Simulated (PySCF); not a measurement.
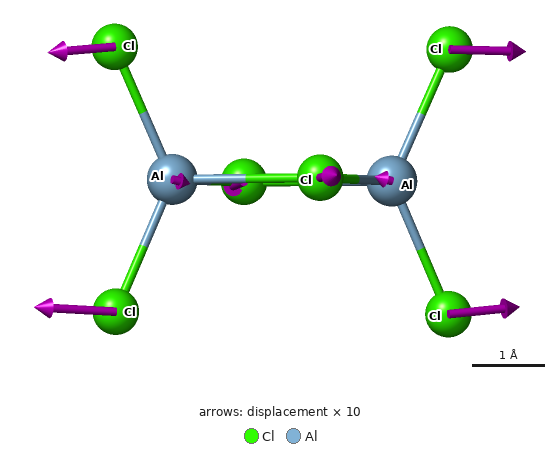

This is a relaxation of Al2Cl6. The starting structure is drawn; purple arrows show the displacements, 10 times their true length. The two geometries are superimposed by the best rigid fit.

A ball-and-stick model, seen at a tilt.

The start comes from GFN2-xTB.

Computed with PySCF 2.14.0, density-fitted response routines, PBE0-D3(BJ)/def2-SVP geometry optimisation, gas phase. 

> Which element moves most?

Chlorine: up to 0.12 Å, against 0.03 Å for aluminium.

> What happened in the run?

The largest move after the best rigid fit is that of a Cl atom, 0.12 Å. Largest moves by element: Cl 0.12 Å, Al 0.03 Å. Among the contacts that change: Al–Cl 2.027 → 2.081 Å, Al–Cl 2.248 → 2.276 Å. Bond angles that change, for instance: Cl–Al–Cl 130.6° → 123.6°, Al–Cl–Al 92.6° → 89.1°, Cl–Al–Cl 87.4° → 90.9°. Over 7 geometry steps the energy falls by 5.67 kcal/mol. The largest force component goes from 1.2 to 0.015 eV/Å.

The PBE0-D3(BJ)/def2-SVP geometry optimisation behind this (8 atoms in its input) took 63 s of wall time on one thread (processor not recorded).
